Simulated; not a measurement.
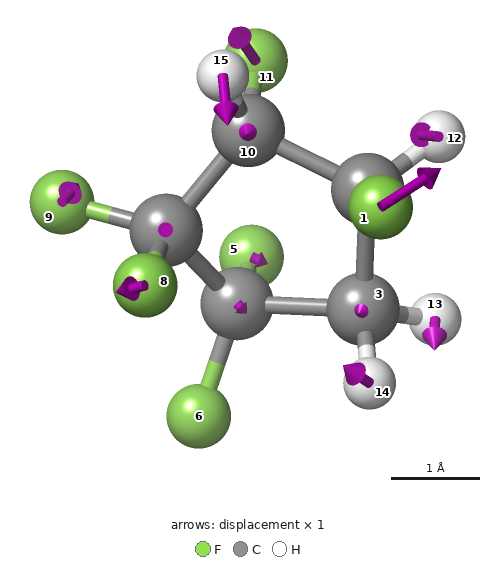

This is a relaxation of C$_{5}$H$_{4}$F$_{6}$ (coarse preliminary run). The starting structure is drawn; purple arrows show the displacements, at their true length. The two geometries are superimposed by the best rigid fit.

The picture is a ball-and-stick view, seen at a tilt.

The start comes from a force field.

The calculation used RKS PBE-D4/def2-SVP. Set-up: force threshold 0.03 eV/Å; at most 200 steps.

**What did the optimiser do to the structure, and how much energy did it gain?**

An F atom moves most after the best rigid fit: 0.91 Å. Largest moves by element: F 0.91 Å, H 0.70 Å, C 0.21 Å. Near-neighbour distances that change, for instance: C–C 1.609 → 1.521 Å, C–F 1.302 → 1.372 Å, C–C 1.495 → 1.554 Å, C–F 1.339 → 1.370 Å. Among the angles between lasting bonds that change: C–C–F 107.1° → 114.6°, F–C–C 114.6° → 107.7°, C–C–F 112.7° → 107.3°. After 16 accepted moves (18 points after the start) the energy has fallen by 0.605 eV. Largest force component: 5.1 eV/Å at the start, 0.02 eV/Å at the end. The line search rejected the trial steps at points 13, 15 of the run, counted from 0.

The run behind this (15 atoms in its input) took 56 s on one NVIDIA H100 GPU, with 4 threads of AMD EPYC 7R13. Launch command: `dft run in.yaml --threads 4 --pin off --events-out ev --progress --plain --max-ram 66560MiB --backend cuda --devices 0, --max-vram 37GiB`. The host and GPU were shared, so the time is rough. The program was a development build.
